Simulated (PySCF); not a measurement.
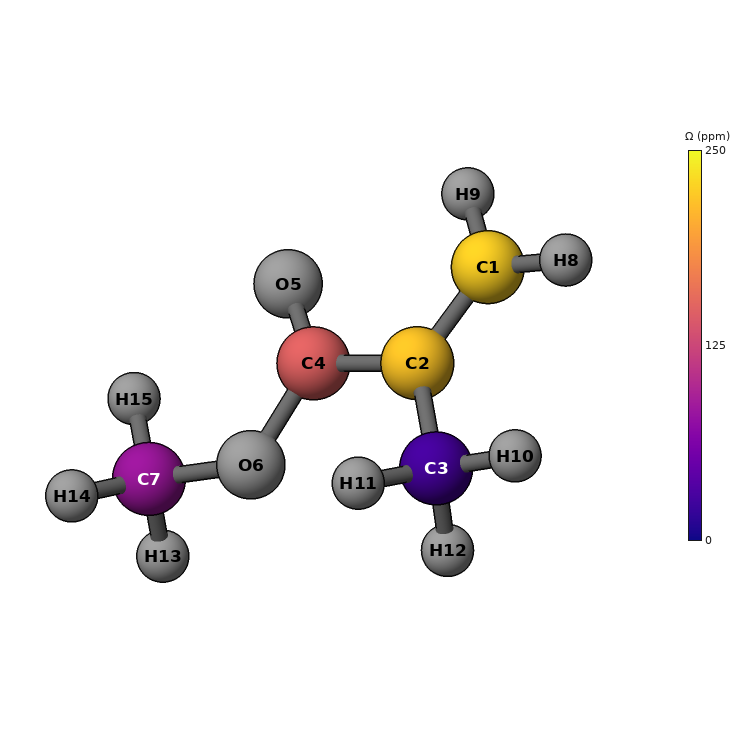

The C atoms are coloured by the span of their shielding tensor. The geometry was computed by an optimisation with PBE0-D3(BJ)/def2-SVP. No frequency run is at hand to confirm it as a minimum. Level of theory: GIAO PBE0/pcSseg-1 NMR shielding, non-relativistic, IEF-PCM cyclohexane (PySCF 2.14.0). Principal shieldings σ11 ≤ σ22 ≤ σ33, span Ω = σ33 − σ11, skew κ = 3(σiso − σ22)/Ω.

Give the shielding tensors of the C atoms.

```tsv
atom	σ11	σ22	σ33	σiso	Ω	κ
C1	−71.2	55.8	155.2	46.6	226.5	−0.12
C2	−76.8	55.4	142.3	40.3	219.1	−0.21
C3	153.7	155.8	182.4	163.9	28.7	0.86
C4	−80.3	55.1	69.0	14.6	149.3	−0.81
C7	98.4	125.5	182.6	135.5	84.2	0.36
```

Shieldings and span in ppm.

Cost: the PBE0/pcSseg-1 NMR shielding run behind this (15 atoms in its input) needed 33 s on one thread (processor not recorded).
